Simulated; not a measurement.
# Bands of Sb₂Se₃ along high-symmetry lines

A single layer of Sb₂Se₃ with a hexagonal cell, 6.9 Å from its lowest to its highest nuclei, with a = 4.063 Å in the plane. These bands were taken from a PBE calculation with spin–orbit coupling by the program (a plane-wave cutoff of 420 eV and 6 × 6 × 1 k-points). Dots are the computed points. Zero is the top of the valence band.

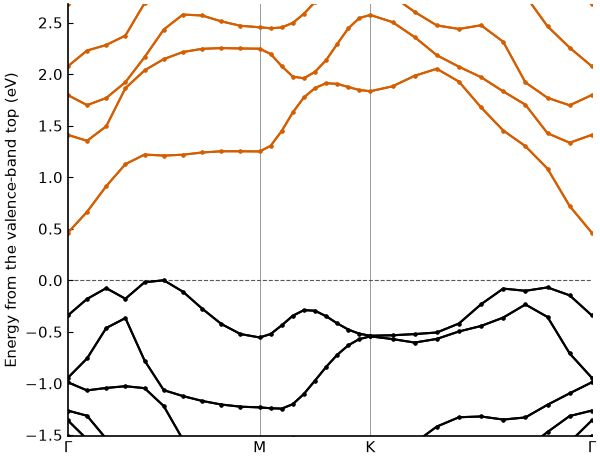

Along this path the valence-band top lies between Γ and M (about 50 % of the way from Γ) and the conduction-band bottom at Γ. That makes an indirect gap of 0.46 eV. Vertical transitions start at 0.80 eV, at Γ. Gaps from PBE tend to fall short of measured ones, often by a third or more.

| point | highest filled (eV) | lowest empty (eV) | difference (eV) |
| --- | --- | --- | --- |
| Γ | −0.34 | 0.46 | 0.80 |
| M | −0.55 | 1.25 | 1.80 |
| K | −0.54 | 1.83 | 2.37 |

The run (SCF and bands, PBE, spin-orbit, Sb2Se3, 5 atoms, k-mesh 6×6×1, cutoff 420 eV) took 93 s on 4 threads of Arm Neoverse V2, shared host.
